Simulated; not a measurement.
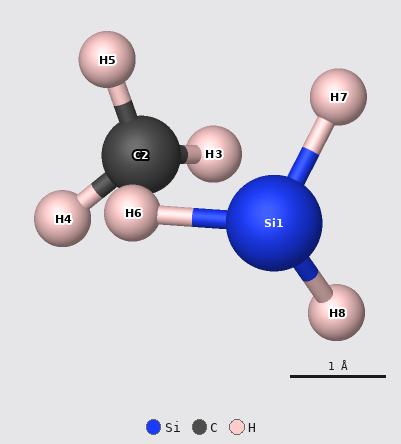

*The input geometry (ball-and-stick view, seen at a tilt; atoms are numbered from 1 in the order of the input).*

## Run report: CH6Si, molecular dynamics (part 1 of 3)

- system: CH6Si
- method: RKS B3LYP-D4/def2-SVP

It belongs to a series of runs on one base structure; here: dynamics from the highest image of the converged band. Figures and captions count atoms from 1; the log counts them from 0 in places.

**Input file**
```yaml
crystal:
  periodic: [false, false, false]
  atoms:
    - { symbol: Si, position_ang: [0.263312, 0.014503, -0.491926] }
    - { symbol: C, position_ang: [1.006953, -0.000627, 1.709169] }
    - { symbol: H, position_ang: [0.050979, -0.279863, 2.163839] }
    - { symbol: H, position_ang: [1.783249, -0.733149, 1.965774] }
    - { symbol: H, position_ang: [1.308342, 1.016668, 1.985237] }
    - { symbol: H, position_ang: [1.589441, -0.008233, 0.245589] }
    - { symbol: H, position_ang: [-0.558178, 1.20445, -0.111104] }
    - { symbol: H, position_ang: [-0.541497, -1.213749, -0.204478] }
basis:
  gaussian: { orbitals: def2-SVP }
hamiltonian:
  xc: b3lyp
  dispersion: d4
md:
  timestep: 0.5
  n_steps: 200
  ensemble: nve
  temperature: 100.0
  initial_velocities: maxwell_boltzmann
  seed: 3267
```

Run as:
```bash
dft run input.yaml --threads 1 --pin off --max-ram 2048MiB --backend cpu --events-out ev --progress --plain --runs-dir out
```

**Log**
```
Engine: dft, x86_64-unknown-linux-gnu
Functional definition: B3LYP
  parameter a0 = 0.2
  parameter ax = 0.72
  parameter ac = 0.81
  exchange = (1 - a0 - ax)*slater_x + ax*b88_x + a0*exact_x
  correlation = (1 - ac)*vwn_rpa_c + ac*lyp_c
671 factors; integrals over basis functions are off by at most 3.1e-4 eV
mean field evaluation 1: about -9000.5639 eV, gradient 4.7e1 eV
mean field evaluation 2: about -8988.7886 eV, gradient 7.1e1 eV
mean field evaluation 4: about -9006.7553 eV, gradient 4.4e0 eV
mean field evaluation 8: about -9006.8420 eV, gradient 3.1e-2 eV
mean field -9006.84203693 eV, -330.9953398004 hartree, gradient 1.9e-5 eV, S^2 0.000000; 0 other end points of the search recorded, 0 dependent functions left out
the calculation of the forces begins
reference -9006.84225940 eV, -330.9953479760 hartree; 13, 13 occupied and 49, 49 virtual orbitals, 671 factors
md step     0: t =     0.00 fs  T =   100.0 K  F+E_penalty+E_count = -9007.01714424 eV  E_kin = 0.077556 eV  conserved = -9006.93958824 eV  (22 SCF iters)
these checks for a lower state are left out or cut short: starts, cluster_reference, orbital_swaps, neighbouring_geometries, increment
671 factors; integrals over basis functions are off by at most 3.2e-4 eV
mean field evaluation 16: about -9006.8412 eV, gradient 3.3e-1 eV
mean field -9006.84157479 eV, -330.9953228169 hartree, gradient 1.6e-5 eV, S^2 0.000000; 0 other end points of the search recorded, 0 dependent functions left out
the calculation of the forces begins
reference -9006.84179712 eV, -330.9953309874 hartree; 13, 13 occupied and 49, 49 virtual orbitals, 671 factors
md step     1: t =     0.50 fs  T =    99.2 K  F+E_penalty+E_count = -9007.01654171 eV  E_kin = 0.076965 eV  conserved = -9006.93957693 eV  (20 SCF iters)
[... from here on the SCF iterations and repeated set-up lines of each step are left out, up to the last step ...]
md step     2: t =     1.00 fs  T =    96.4 K  F+E_penalty+E_count = -9007.01431499 eV  E_kin = 0.074768 eV  conserved = -9006.93954650 eV  (20 SCF iters)
md step     3: t =     1.50 fs  T =    92.1 K  F+E_penalty+E_count = -9007.01093651 eV  E_kin = 0.071431 eV  conserved = -9006.93950552 eV  (20 SCF iters)
md step     4: t =     2.00 fs  T =    87.1 K  F+E_penalty+E_count = -9007.00704408 eV  E_kin = 0.067578 eV  conserved = -9006.93946559 eV  (21 SCF iters)
md step     5: t =     2.50 fs  T =    82.3 K  F+E_penalty+E_count = -9007.00326052 eV  E_kin = 0.063823 eV  conserved = -9006.93943722 eV  (21 SCF iters)
md step     6: t =     3.00 fs  T =    78.1 K  F+E_penalty+E_count = -9007.00003100 eV  E_kin = 0.060605 eV  conserved = -9006.93942630 eV  (21 SCF iters)
md step     7: t =     3.50 fs  T =    74.9 K  F+E_penalty+E_count = -9006.99753555 eV  E_kin = 0.058105 eV  conserved = -9006.93943075 eV  (21 SCF iters)
md step     8: t =     4.00 fs  T =    72.6 K  F+E_penalty+E_count = -9006.99571108 eV  E_kin = 0.056267 eV  conserved = -9006.93944371 eV  (21 SCF iters)
md step     9: t =     4.50 fs  T =    70.8 K  F+E_penalty+E_count = -9006.99436095 eV  E_kin = 0.054906 eV  conserved = -9006.93945526 eV  (21 SCF iters)
md step    10: t =     5.00 fs  T =    69.4 K  F+E_penalty+E_count = -9006.99330946 eV  E_kin = 0.053853 eV  conserved = -9006.93945651 eV  (21 SCF iters)
md step    11: t =     5.50 fs  T =    68.5 K  F+E_penalty+E_count = -9006.99254064 eV  E_kin = 0.053098 eV  conserved = -9006.93944256 eV  (21 SCF iters)
md step    12: t =     6.00 fs  T =    68.2 K  F+E_penalty+E_count = -9006.99227681 eV  E_kin = 0.052863 eV  conserved = -9006.93941340 eV  (22 SCF iters)
md step    13: t =     6.50 fs  T =    69.1 K  F+E_penalty+E_count = -9006.99298040 eV  E_kin = 0.053607 eV  conserved = -9006.93937319 eV  (22 SCF iters)
md step    14: t =     7.00 fs  T =    72.2 K  F+E_penalty+E_count = -9006.99528955 eV  E_kin = 0.055962 eV  conserved = -9006.93932801 eV  (22 SCF iters)
md step    15: t =     7.50 fs  T =    78.2 K  F+E_penalty+E_count = -9006.99991950 eV  E_kin = 0.060634 eV  conserved = -9006.93928500 eV  (22 SCF iters)
md step    16: t =     8.00 fs  T =    88.1 K  F+E_penalty+E_count = -9007.00756171 eV  E_kin = 0.068313 eV  conserved = -9006.93924847 eV  (23 SCF iters)
md step    17: t =     8.50 fs  T =   102.6 K  F+E_penalty+E_count = -9007.01881838 eV  E_kin = 0.079600 eV  conserved = -9006.93921848 eV  (23 SCF iters)
md step    18: t =     9.00 fs  T =   122.5 K  F+E_penalty+E_count = -9007.03419221 eV  E_kin = 0.094999 eV  conserved = -9006.93919361 eV  (22 SCF iters)
md step    19: t =     9.50 fs  T =   148.2 K  F+E_penalty+E_count = -9007.05412144 eV  E_kin = 0.114951 eV  conserved = -9006.93917017 eV  (23 SCF iters)
md step    20: t =    10.00 fs  T =   180.4 K  F+E_penalty+E_count = -9007.07904234 eV  E_kin = 0.139896 eV  conserved = -9006.93914669 eV  (24 SCF iters)
md step    21: t =    10.50 fs  T =   219.6 K  F+E_penalty+E_count = -9007.10942205 eV  E_kin = 0.170293 eV  conserved = -9006.93912861 eV  (22 SCF iters)
md step    22: t =    11.00 fs  T =   266.3 K  F+E_penalty+E_count = -9007.14569156 eV  E_kin = 0.206558 eV  conserved = -9006.93913385 eV  (22 SCF iters)
md step    23: t =    11.50 fs  T =   320.8 K  F+E_penalty+E_count = -9007.18799823 eV  E_kin = 0.248800 eV  conserved = -9006.93919787 eV  (22 SCF iters)
md step    24: t =    12.00 fs  T =   382.1 K  F+E_penalty+E_count = -9007.23571260 eV  E_kin = 0.296338 eV  conserved = -9006.93937461 eV  (21 SCF iters, 3 dispersion substeps)
md step    25: t =    12.50 fs  T =   447.4 K  F+E_penalty+E_count = -9007.28668108 eV  E_kin = 0.346951 eV  conserved = -9006.93973003 eV  (21 SCF iters, 3 dispersion substeps)
md step    26: t =    13.00 fs  T =   510.7 K  F+E_penalty+E_count = -9007.33635967 eV  E_kin = 0.396045 eV  conserved = -9006.94031492 eV  (21 SCF iters, 3 dispersion substeps)
md step    27: t =    13.50 fs  T =   562.3 K  F+E_penalty+E_count = -9007.37724042 eV  E_kin = 0.436132 eV  conserved = -9006.94110814 eV  (21 SCF iters, 3 dispersion substeps)
md step    28: t =    14.00 fs  T =   589.9 K  F+E_penalty+E_count = -9007.39943205 eV  E_kin = 0.457505 eV  conserved = -9006.94192683 eV  (22 SCF iters, 3 dispersion substeps)
md step    29: t =    14.50 fs  T =   581.9 K  F+E_penalty+E_count = -9007.39363139 eV  E_kin = 0.451269 eV  conserved = -9006.94236206 eV  (21 SCF iters, 3 dispersion substeps)
md step    30: t =    15.00 fs  T =   535.5 K  F+E_penalty+E_count = -9007.35720888 eV  E_kin = 0.415326 eV  conserved = -9006.94188255 eV  (21 SCF iters, 3 dispersion substeps)
md step    31: t =    15.50 fs  T =   465.7 K  F+E_penalty+E_count = -9007.30145732 eV  E_kin = 0.361174 eV  conserved = -9006.94028283 eV  (21 SCF iters, 3 dispersion substeps)
md step    32: t =    16.00 fs  T =   406.3 K  F+E_penalty+E_count = -9007.25337466 eV  E_kin = 0.315114 eV  conserved = -9006.93826016 eV  (22 SCF iters, 3 dispersion substeps)
md step    33: t =    16.50 fs  T =   396.1 K  F+E_penalty+E_count = -9007.24445319 eV  E_kin = 0.307192 eV  conserved = -9006.93726088 eV  (22 SCF iters, 3 dispersion substeps)
md step    34: t =    17.00 fs  T =   453.4 K  F+E_penalty+E_count = -9007.28977420 eV  E_kin = 0.351607 eV  conserved = -9006.93816713 eV  (22 SCF iters, 3 dispersion substeps)
md step    35: t =    17.50 fs  T =   561.4 K  F+E_penalty+E_count = -9007.37572375 eV  E_kin = 0.435437 eV  conserved = -9006.94028713 eV  (22 SCF iters, 3 dispersion substeps)
md step    36: t =    18.00 fs  T =   680.3 K  F+E_penalty+E_count = -9007.46973436 eV  E_kin = 0.527603 eV  conserved = -9006.94213089 eV  (21 SCF iters, 3 dispersion substeps)
md step    37: t =    18.50 fs  T =   772.2 K  F+E_penalty+E_count = -9007.54174262 eV  E_kin = 0.598913 eV  conserved = -9006.94282957 eV  (21 SCF iters, 3 dispersion substeps)
md step    38: t =    19.00 fs  T =   819.2 K  F+E_penalty+E_count = -9007.57779501 eV  E_kin = 0.635309 eV  conserved = -9006.94248603 eV  (21 SCF iters, 3 dispersion substeps)
md step    39: t =    19.50 fs  T =   822.8 K  F+E_penalty+E_count = -9007.57979666 eV  E_kin = 0.638158 eV  conserved = -9006.94163861 eV  (21 SCF iters, 3 dispersion substeps)
md step    40: t =    20.00 fs  T =   796.1 K  F+E_penalty+E_count = -9007.55820907 eV  E_kin = 0.617457 eV  conserved = -9006.94075161 eV  (21 SCF iters, 3 dispersion substeps)
md step    41: t =    20.50 fs  T =   754.4 K  F+E_penalty+E_count = -9007.52512267 eV  E_kin = 0.585064 eV  conserved = -9006.94005820 eV  (22 SCF iters, 3 dispersion substeps)
md step    42: t =    21.00 fs  T =   710.3 K  F+E_penalty+E_count = -9007.49045188 eV  E_kin = 0.550842 eV  conserved = -9006.93960951 eV  (22 SCF iters, 3 dispersion substeps)
md step    43: t =    21.50 fs  T =   672.4 K  F+E_penalty+E_count = -9007.46083771 eV  E_kin = 0.521475 eV  conserved = -9006.93936275 eV  (25 SCF iters, 3 dispersion substeps)
md step    44: t =    22.00 fs  T =   645.7 K  F+E_penalty+E_count = -9007.44004611 eV  E_kin = 0.500800 eV  conserved = -9006.93924633 eV  (22 SCF iters, 3 dispersion substeps)
md step    45: t =    22.50 fs  T =   632.7 K  F+E_penalty+E_count = -9007.42989480 eV  E_kin = 0.490700 eV  conserved = -9006.93919499 eV  (23 SCF iters, 3 dispersion substeps)
md step    46: t =    23.00 fs  T =   634.4 K  F+E_penalty+E_count = -9007.43115970 eV  E_kin = 0.491996 eV  conserved = -9006.93916404 eV  (22 SCF iters, 3 dispersion substeps)
md step    47: t =    23.50 fs  T =   651.3 K  F+E_penalty+E_count = -9007.44421947 eV  E_kin = 0.505085 eV  conserved = -9006.93913479 eV  (23 SCF iters, 3 dispersion substeps)
md step    48: t =    24.00 fs  T =   683.7 K  F+E_penalty+E_count = -9007.46935656 eV  E_kin = 0.530244 eV  conserved = -9006.93911282 eV  (23 SCF iters, 3 dispersion substeps)
md step    49: t =    24.50 fs  T =   731.8 K  F+E_penalty+E_count = -9007.50671719 eV  E_kin = 0.567591 eV  conserved = -9006.93912645 eV  (23 SCF iters, 3 dispersion substeps)
md step    50: t =    25.00 fs  T =   795.2 K  F+E_penalty+E_count = -9007.55594563 eV  E_kin = 0.616721 eV  conserved = -9006.93922490 eV  (23 SCF iters, 3 dispersion substeps)
md step    51: t =    25.50 fs  T =   871.5 K  F+E_penalty+E_count = -9007.61540609 eV  E_kin = 0.675928 eV  conserved = -9006.93947815 eV  (22 SCF iters, 3 dispersion substeps)
md step    52: t =    26.00 fs  T =   955.4 K  F+E_penalty+E_count = -9007.68092586 eV  E_kin = 0.740972 eV  conserved = -9006.93995420 eV  (22 SCF iters, 3 dispersion substeps)
md step    53: t =    26.50 fs  T =  1037.2 K  F+E_penalty+E_count = -9007.74510307 eV  E_kin = 0.804417 eV  conserved = -9006.94068636 eV  (21 SCF iters, 3 dispersion substeps)
md step    54: t =    27.00 fs  T =  1103.4 K  F+E_penalty+E_count = -9007.79739413 eV  E_kin = 0.855766 eV  conserved = -9006.94162854 eV  (22 SCF iters, 3 dispersion substeps)
md step    55: t =    27.50 fs  T =  1137.7 K  F+E_penalty+E_count = -9007.82487911 eV  E_kin = 0.882331 eV  conserved = -9006.94254819 eV  (23 SCF iters, 3 dispersion substeps)
md step    56: t =    28.00 fs  T =  1125.6 K  F+E_penalty+E_count = -9007.81590455 eV  E_kin = 0.872947 eV  conserved = -9006.94295791 eV  (23 SCF iters, 3 dispersion substeps)
md step    57: t =    28.50 fs  T =  1063.9 K  F+E_penalty+E_count = -9007.76738893 eV  E_kin = 0.825126 eV  conserved = -9006.94226272 eV  (21 SCF iters, 3 dispersion substeps)
md step    58: t =    29.00 fs  T =   970.5 K  F+E_penalty+E_count = -9007.69299535 eV  E_kin = 0.752692 eV  conserved = -9006.94030300 eV  (21 SCF iters, 3 dispersion substeps)
md step    59: t =    29.50 fs  T =   884.8 K  F+E_penalty+E_count = -9007.62417247 eV  E_kin = 0.686180 eV  conserved = -9006.93799231 eV  (23 SCF iters, 3 dispersion substeps)
md step    60: t =    30.00 fs  T =   849.6 K  F+E_penalty+E_count = -9007.59591742 eV  E_kin = 0.658921 eV  conserved = -9006.93699602 eV  (22 SCF iters, 3 dispersion substeps)
md step    61: t =    30.50 fs  T =   883.0 K  F+E_penalty+E_count = -9007.62296499 eV  E_kin = 0.684825 eV  conserved = -9006.93813983 eV  (22 SCF iters, 3 dispersion substeps)
md step    62: t =    31.00 fs  T =   964.3 K  F+E_penalty+E_count = -9007.68830264 eV  E_kin = 0.747843 eV  conserved = -9006.94045930 eV  (22 SCF iters, 3 dispersion substeps)
md step    63: t =    31.50 fs  T =  1050.0 K  F+E_penalty+E_count = -9007.75661141 eV  E_kin = 0.814300 eV  conserved = -9006.94231180 eV  (23 SCF iters, 3 dispersion substeps)
md step    64: t =    32.00 fs  T =  1102.5 K  F+E_penalty+E_count = -9007.79797369 eV  E_kin = 0.855089 eV  conserved = -9006.94288483 eV  (23 SCF iters, 3 dispersion substeps)
md step    65: t =    32.50 fs  T =  1106.9 K  F+E_penalty+E_count = -9007.80085595 eV  E_kin = 0.858472 eV  conserved = -9006.94238399 eV  (23 SCF iters, 3 dispersion substeps)
md step    66: t =    33.00 fs  T =  1068.9 K  F+E_penalty+E_count = -9007.77036806 eV  E_kin = 0.828979 eV  conserved = -9006.94138886 eV  (23 SCF iters, 3 dispersion substeps)
md step    67: t =    33.50 fs  T =  1005.5 K  F+E_penalty+E_count = -9007.72017105 eV  E_kin = 0.779810 eV  conserved = -9006.94036125 eV  (23 SCF iters, 3 dispersion substeps)
md step    68: t =    34.00 fs  T =   935.9 K  F+E_penalty+E_count = -9007.66539657 eV  E_kin = 0.725867 eV  conserved = -9006.93952928 eV  (22 SCF iters, 3 dispersion substeps)
md step    69: t =    34.50 fs  T =   876.6 K  F+E_penalty+E_count = -9007.61878960 eV  E_kin = 0.679833 eV  conserved = -9006.93895654 eV  (23 SCF iters, 3 dispersion substeps)
md step    70: t =    35.00 fs  T =   839.1 K  F+E_penalty+E_count = -9007.58936706 eV  E_kin = 0.650735 eV  conserved = -9006.93863176 eV  (22 SCF iters, 3 dispersion substeps)
md step    71: t =    35.50 fs  T =   830.1 K  F+E_penalty+E_count = -9007.58234763 eV  E_kin = 0.643819 eV  conserved = -9006.93852863 eV  (22 SCF iters, 3 dispersion substeps)
md step    72: t =    36.00 fs  T =   852.0 K  F+E_penalty+E_count = -9007.59943724 eV  E_kin = 0.660800 eV  conserved = -9006.93863737 eV  (23 SCF iters, 3 dispersion substeps)
md step    73: t =    36.50 fs  T =   902.5 K  F+E_penalty+E_count = -9007.63894853 eV  E_kin = 0.699973 eV  conserved = -9006.93897574 eV  (22 SCF iters, 3 dispersion substeps)
md step    74: t =    37.00 fs  T =   974.8 K  F+E_penalty+E_count = -9007.69556214 eV  E_kin = 0.755980 eV  conserved = -9006.93958233 eV  (22 SCF iters, 3 dispersion substeps)
md step    75: t =    37.50 fs  T =  1056.5 K  F+E_penalty+E_count = -9007.75985961 eV  E_kin = 0.819373 eV  conserved = -9006.94048705 eV  (22 SCF iters, 3 dispersion substeps)
md step    76: t =    38.00 fs  T =  1130.2 K  F+E_penalty+E_count = -9007.81814342 eV  E_kin = 0.876500 eV  conserved = -9006.94164350 eV  (22 SCF iters, 3 dispersion substeps)
md step    77: t =    38.50 fs  T =  1174.3 K  F+E_penalty+E_count = -9007.85359444 eV  E_kin = 0.910778 eV  conserved = -9006.94281646 eV  (21 SCF iters, 3 dispersion substeps)
md step    78: t =    39.00 fs  T =  1169.3 K  F+E_penalty+E_count = -9007.85036141 eV  E_kin = 0.906884 eV  conserved = -9006.94347753 eV  (21 SCF iters, 3 dispersion substeps)
md step    79: t =    39.50 fs  T =  1107.4 K  F+E_penalty+E_count = -9007.80176660 eV  E_kin = 0.858856 eV  conserved = -9006.94291011 eV  (21 SCF iters, 3 dispersion substeps)
md step    80: t =    40.00 fs  T =  1005.2 K  F+E_penalty+E_count = -9007.72039121 eV  E_kin = 0.779591 eV  conserved = -9006.94080052 eV  (21 SCF iters, 3 dispersion substeps)
md step    81: t =    40.50 fs  T =   906.4 K  F+E_penalty+E_count = -9007.64104804 eV  E_kin = 0.702964 eV  conserved = -9006.93808450 eV  (23 SCF iters, 3 dispersion substeps)
md step    82: t =    41.00 fs  T =   862.3 K  F+E_penalty+E_count = -9007.60553803 eV  E_kin = 0.668775 eV  conserved = -9006.93676291 eV  (23 SCF iters, 3 dispersion substeps)
md step    83: t =    41.50 fs  T =   896.9 K  F+E_penalty+E_count = -9007.63360759 eV  E_kin = 0.695625 eV  conserved = -9006.93798230 eV  (23 SCF iters, 3 dispersion substeps)
md step    84: t =    42.00 fs  T =   988.0 K  F+E_penalty+E_count = -9007.70692603 eV  E_kin = 0.766269 eV  conserved = -9006.94065691 eV  (22 SCF iters, 3 dispersion substeps)
md step    85: t =    42.50 fs  T =  1085.1 K  F+E_penalty+E_count = -9007.78432582 eV  E_kin = 0.841554 eV  conserved = -9006.94277194 eV  (21 SCF iters, 3 dispersion substeps)
md step    86: t =    43.00 fs  T =  1144.5 K  F+E_penalty+E_count = -9007.83100616 eV  E_kin = 0.887658 eV  conserved = -9006.94334815 eV  (21 SCF iters, 3 dispersion substeps)
md step    87: t =    43.50 fs  T =  1149.7 K  F+E_penalty+E_count = -9007.83434714 eV  E_kin = 0.891659 eV  conserved = -9006.94268783 eV  (22 SCF iters, 3 dispersion substeps)
md step    88: t =    44.00 fs  T =  1108.3 K  F+E_penalty+E_count = -9007.80109211 eV  E_kin = 0.859566 eV  conserved = -9006.94152574 eV  (22 SCF iters, 3 dispersion substeps)
md step    89: t =    44.50 fs  T =  1040.0 K  F+E_penalty+E_count = -9007.74700580 eV  E_kin = 0.806599 eV  conserved = -9006.94040727 eV  (21 SCF iters, 3 dispersion substeps)
md step    90: t =    45.00 fs  T =   965.6 K  F+E_penalty+E_count = -9007.68842700 eV  E_kin = 0.748862 eV  conserved = -9006.93956477 eV  (22 SCF iters, 3 dispersion substeps)
md step    91: t =    45.50 fs  T =   901.5 K  F+E_penalty+E_count = -9007.63821266 eV  E_kin = 0.699187 eV  conserved = -9006.93902576 eV  (23 SCF iters, 3 dispersion substeps)
md step    92: t =    46.00 fs  T =   858.9 K  F+E_penalty+E_count = -9007.60485099 eV  E_kin = 0.666112 eV  conserved = -9006.93873858 eV  (23 SCF iters, 3 dispersion substeps)
md step    93: t =    46.50 fs  T =   843.7 K  F+E_penalty+E_count = -9007.59296605 eV  E_kin = 0.654315 eV  conserved = -9006.93865060 eV  (23 SCF iters, 3 dispersion substeps)
md step    94: t =    47.00 fs  T =   857.8 K  F+E_penalty+E_count = -9007.60399660 eV  E_kin = 0.665253 eV  conserved = -9006.93874329 eV  (23 SCF iters, 3 dispersion substeps)
md step    95: t =    47.50 fs  T =   899.2 K  F+E_penalty+E_count = -9007.63644858 eV  E_kin = 0.697410 eV  conserved = -9006.93903872 eV  (23 SCF iters, 3 dispersion substeps)
md step    96: t =    48.00 fs  T =   961.9 K  F+E_penalty+E_count = -9007.68559335 eV  E_kin = 0.746010 eV  conserved = -9006.93958367 eV  (23 SCF iters, 3 dispersion substeps)
md step    97: t =    48.50 fs  T =  1034.7 K  F+E_penalty+E_count = -9007.74286870 eV  E_kin = 0.802457 eV  conserved = -9006.94041162 eV  (23 SCF iters, 3 dispersion substeps)
md step    98: t =    49.00 fs  T =  1101.3 K  F+E_penalty+E_count = -9007.79561228 eV  E_kin = 0.854140 eV  conserved = -9006.94147198 eV  (23 SCF iters, 3 dispersion substeps)
md step    99: t =    49.50 fs  T =  1142.0 K  F+E_penalty+E_count = -9007.82820662 eV  E_kin = 0.885677 eV  conserved = -9006.94252935 eV  (21 SCF iters, 3 dispersion substeps)
md step   100: t =    50.00 fs  T =  1138.5 K  F+E_penalty+E_count = -9007.82606142 eV  E_kin = 0.882975 eV  conserved = -9006.94308610 eV  (21 SCF iters, 3 dispersion substeps)
md step   101: t =    50.50 fs  T =  1084.0 K  F+E_penalty+E_count = -9007.78322982 eV  E_kin = 0.840714 eV  conserved = -9006.94251614 eV  (21 SCF iters, 3 dispersion substeps)
md step   102: t =    51.00 fs  T =   993.5 K  F+E_penalty+E_count = -9007.71115133 eV  E_kin = 0.770539 eV  conserved = -9006.94061185 eV  (21 SCF iters, 3 dispersion substeps)
md step   103: t =    51.50 fs  T =   905.3 K  F+E_penalty+E_count = -9007.64039045 eV  E_kin = 0.702130 eV  conserved = -9006.93826037 eV  (23 SCF iters, 3 dispersion substeps)
```

Timing: the B3LYP-D4/def2-SVP dynamics run behind this (8 atoms in its input) took 2.5 min of wall time on one thread of Intel Xeon 6975P-C (Granite Rapids), with a peak memory of 0.12 GiB. The host was shared, and the program was a development build.
